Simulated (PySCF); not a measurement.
# Run report: C₄H₄F₆, spin–spin coupling calculation

- system: C₄H₄F₆, SMILES FC(F)(F)CCC(F)(F)F
- method: B3LYP/pcSseg-1 H:pcJ-1 F:pcJ-1 indirect spin-spin coupling, non-relativistic, gas phase (PySCF 2.14.0)

The geometry comes from this level: PBE0-D3(BJ)/def2-SVP. Figures and captions count atoms from 1; the log counts them from 0 in places.

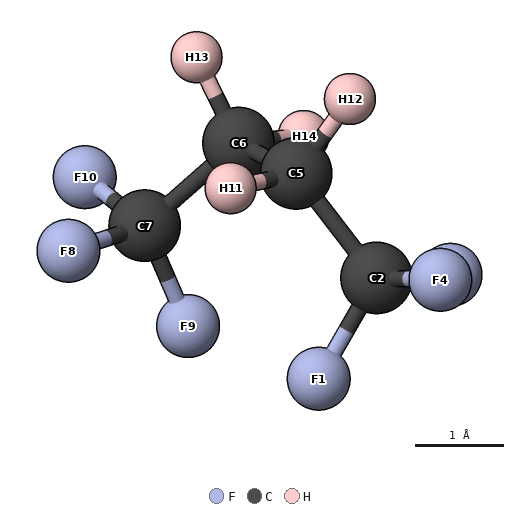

Fig. 1: The input geometry (ball-and-stick view, seen at a tilt; atoms are numbered from 1 in the order of the input). Bond lengths as drawn: C–C 1.51 to 1.52 Å, C–F 1.33 to 1.34 Å and C–H 1.10 Å.

The input
```
{"job": {"xc": "B3LYP", "basis": {"default": "pcSseg-1", "H": "pcJ-1", "F": "pcJ-1"}, "nuclei": ["H", "F", "P", "Si", "B"], "kind": "j"}, "charge": 0, "multiplicity": 1}
F     -1.070516     0.811914    -1.654127
C     -1.579180     0.290618    -0.537813
F     -1.885731    -0.987256    -0.789006
F     -2.722427     0.935434    -0.285209
C     -0.642777     0.417101     0.640772
C      0.558033    -0.515076     0.649234
C      1.638632    -0.222181    -0.364871
F      1.970750     1.073918    -0.372982
F      1.278725    -0.555784    -1.603940
F      2.742985    -0.916359    -0.072851
H     -0.326589     1.468804     0.696809
H     -1.250723     0.213234     1.533748
H      1.041626    -0.455227     1.634607
H      0.246513    -1.559610     0.503461
```

The first line tells a small driver script what to run in PySCF; the rest is the geometry in Å.

Launch command:
```bash
OMP_NUM_THREADS=1 python <driver script> task.json out
```

The program's output
```
coarse grid: 13344 points
cycle   1  E = -753.5707521953  dE =  1.606e+00  |g| = 1.262e+00  |ddm| = 3.037e+00
cycle   2  E = -753.2569085178  dE =  3.138e-01  |g| = 1.978e+00  |ddm| = 1.501e+00
cycle   3  E = -753.8221597215  dE = -5.653e-01  |g| = 8.267e-02  |ddm| = 9.300e-01
cycle   4  E = -753.8229745544  dE = -8.148e-04  |g| = 5.608e-02  |ddm| = 9.177e-02
cycle   5  E = -753.8236783151  dE = -7.038e-04  |g| = 5.936e-03  |ddm| = 4.205e-02
cycle   6  E = -753.8236842394  dE = -5.924e-06  |g| = 2.325e-03  |ddm| = 5.103e-03
final grid: 135944 points
cycle   7  E = -753.9133311665  dE = -2.442e-04  |g| = 1.016e-02  |ddm| = 2.514e-02
cycle   8  E = -753.9133121979  dE =  1.897e-05  |g| = 1.520e-02  |ddm| = 1.389e-02
cycle   9  E = -753.9133461121  dE = -3.391e-05  |g| = 5.323e-04  |ddm| = 8.353e-03
cycle  10  E = -753.9133461286  dE = -1.647e-08  |g| = 4.161e-04  |ddm| = 5.502e-04
cycle  11  E = -753.9133461584  dE = -2.986e-08  |g| = 6.465e-05  |ddm| = 2.781e-04
cycle  12  E = -753.9133461590  dE = -5.507e-10  |g| = 1.754e-05  |ddm| = 3.969e-05
```

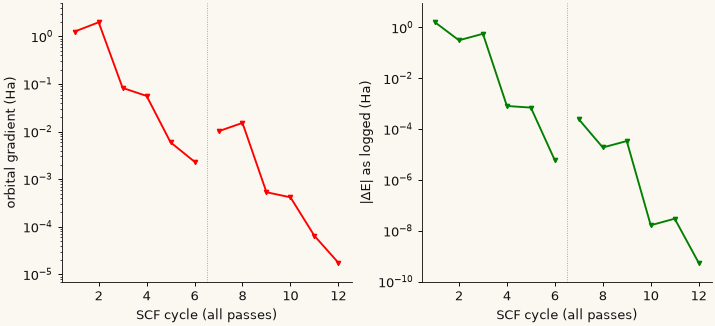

Fig. 2: Convergence of the self-consistent field: orbital gradient and size of the energy change against the SCF cycle. The dotted line marks the change from a coarse to the final integration grid. The first 6 cycles use a coarse grid, the final grid takes over at cycle 7, and the field converges after 12 cycles in all.

```
converged SCF energy = -753.9133461590

Indirect spin-spin couplings (Hz)
  i      j    bonds     total        FC       PSO       DSO        SD
  0 F    2 F    2     57.982    37.826   -28.399    -0.081    48.635
  0 F    3 F    2     62.045    42.615   -29.028    -0.201    48.660
  0 F    7 F    5      1.109     1.048    -0.975     0.684     0.352
  0 F    8 F    5     44.642    53.327   -12.607     1.562     2.360
  0 F    9 F    5      0.182     0.557     0.571    -0.909    -0.037
  0 F   10 H    3      4.203     4.153    -0.109     0.727    -0.568
  0 F   11 H    3     27.850    28.934     0.798    -1.882    -0.001
  0 F   12 H    4     -0.418    -0.254     1.176    -1.237    -0.103
  0 F   13 H    4      0.287     0.098     0.764    -0.401    -0.174
  2 F    3 F    2     70.296    41.465   -20.599    -0.271    49.702
  2 F    7 F    5      3.629     2.519     1.896    -0.763    -0.022
  2 F    8 F    5      1.170     1.106    -0.998     0.700     0.362
  2 F   10 H    3     22.754    23.774     0.839    -1.884     0.026
  2 F   11 H    3     -1.137    -1.629     0.743    -0.008    -0.243
  2 F   12 H    4     -0.339     0.018     0.670    -0.902    -0.125
  2 F   13 H    4      0.707     0.969    -1.955     1.869    -0.176
  3 F    8 F    5      0.169     0.558     0.559    -0.909    -0.040
  3 F    9 F    5      2.178     2.077     1.539    -1.093    -0.344
  3 F   10 H    3     -1.269    -1.071     0.046     0.173    -0.418
  3 F   11 H    3      6.395     7.098    -0.575     0.692    -0.819
  3 F   12 H    4      2.073     1.739     1.281    -1.101     0.154
  3 F   13 H    4     -1.602    -1.123     0.653    -1.019    -0.114
  7 F    8 F    2     58.133    37.875   -28.276    -0.081    48.616
  7 F    9 F    2     70.439    42.110   -21.121    -0.271    49.720
  7 F   10 H    4      0.696     0.949    -1.931     1.855    -0.177
  7 F   11 H    4     -0.358    -0.004     0.673    -0.901    -0.126
  7 F   12 H    3     -1.104    -1.591     0.733    -0.001    -0.246
  7 F   13 H    3     22.860    23.882     0.838    -1.885     0.025
  8 F    9 F    2     62.771    42.924   -28.637    -0.200    48.685
  8 F   10 H    4      0.284     0.092     0.754    -0.388    -0.174
  8 F   11 H    4     -0.462    -0.295     1.174    -1.236    -0.104
  8 F   12 H    3     28.037    29.125     0.796    -1.884     0.000
  8 F   13 H    3      4.143     4.086    -0.104     0.724    -0.563
  9 F   10 H    4     -1.605    -1.124     0.655    -1.025    -0.111
  9 F   11 H    4      2.098     1.765     1.280    -1.103     0.156
  9 F   12 H    3      6.128     6.811    -0.552     0.676    -0.807
  9 F   13 H    3     -1.184    -0.989     0.043     0.183    -0.422
 10 H   11 H    2    -17.129   -17.216     1.284    -1.198         -
 10 H   12 H    3      2.731     2.739    -0.123     0.115         -
 10 H   13 H    3     15.349    15.643     1.922    -2.216         -
 11 H   12 H    3      7.227     7.157    -0.557     0.628         -
 11 H   13 H    3      2.746     2.754    -0.128     0.121         -
 12 H   13 H    2    -17.108   -17.195     1.285    -1.199         -
```

Key numbers

| quantity | value |
| --- | --- |
| outcome | converged |
| total energy | −753.913346 hartree |
| HOMO | −10.41 eV |
| LUMO | 0.68 eV |
| dipole moment | 2.98 D |
| hardware | 1 CPU thread, shared host |
| wall time | 84 s |
| peak memory | 1.1 GiB |

Hardware used: one thread of Intel Xeon Platinum 8375C. The machine was shared with other jobs.
